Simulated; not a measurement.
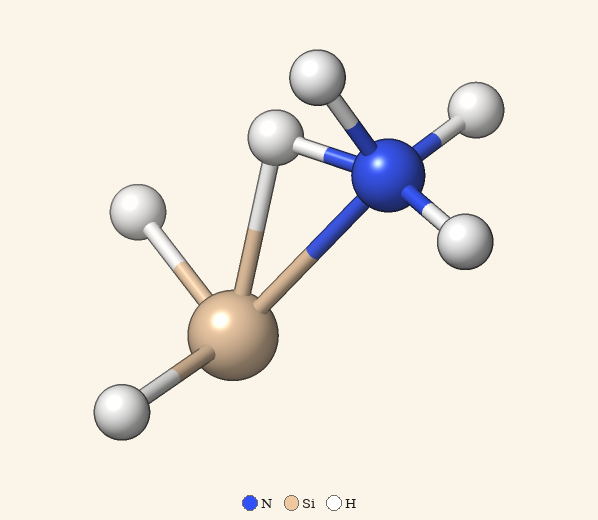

Starting geometry of the run.

Input:

```yaml
crystal:
  periodic: [false, false, false]
  atoms:
    - {symbol: N, position_ang: [-0.372193, 0.042196, -0.842454]}
    - {symbol: Si, position_ang: [0.392990, -0.044562, 0.889546]}
    - {symbol: H, position_ang: [0.177374, 0.628565, -1.474004]}
    - {symbol: H, position_ang: [-0.439355, -0.880435, -1.277138]}
    - {symbol: H, position_ang: [-1.317306, 0.430928, -0.823573]}
    - {symbol: H, position_ang: [0.389503, 1.367550, 1.304733]}
    - {symbol: H, position_ang: [1.718386, -0.624204, 0.617899]}
    - {symbol: H, position_ang: [0.041828, 0.829353, -0.343085]}
basis:
  gaussian: {orbitals: def2-SVP}
total_charge: 1
hamiltonian: {xc: pbe, dispersion: d4}
relax: {f_tol: 0.03, max_steps: 250}
```

Command:

```sh
dft run in.yaml --threads 2 --pin off --events-out ev --progress --plain --max-ram 4352MiB
```

Output (its end):

```
mean field -9446.99014544 eV, -347.1704844450 hartree, gradient 1.5e-5 eV, S^2 0.000000; 1 other end points of the search recorded, 0 dependent functions left out
the calculation of the forces begins
reference -9446.99017336 eV, -347.1704854711 hartree; 13, 13 occupied and 49, 49 virtual orbitals, 716 factors
Total energy: -9447.07689775 eV, -347.1736725337 hartree
Atom 0 at    -0.493194    -0.129462    -0.972205 Å, force    -0.002987    -0.000880    -0.001960 eV/Å
Atom 1 at     0.209386    -0.322984     0.931652 Å, force     0.002764     0.001362    -0.000230 eV/Å
Atom 2 at     0.066648     0.432627    -1.637013 Å, force    -0.000417     0.003020     0.000144 eV/Å
Atom 3 at    -0.541821    -1.080152    -1.385495 Å, force     0.000150     0.001097     0.000977 eV/Å
Atom 4 at    -1.463503     0.231574    -1.003663 Å, force    -0.000858    -0.002263    -0.001203 eV/Å
Atom 5 at     0.239768     1.499351     1.094115 Å, force     0.004156     0.001140    -0.004617 eV/Å
Atom 6 at     1.645879    -0.304488     0.390285 Å, force     0.001403    -0.002677     0.002494 eV/Å
Atom 7 at     0.928065     1.422925     0.634247 Å, force    -0.004212    -0.000801     0.004395 eV/Å
Dipole moment:    -0.166253     0.249617    -0.610034 e Å
```

Timing: the run behind this (8 atoms in its input) needed 14 s on 2 threads of Arm Neoverse V1. The host was shared, and the program was a development build.
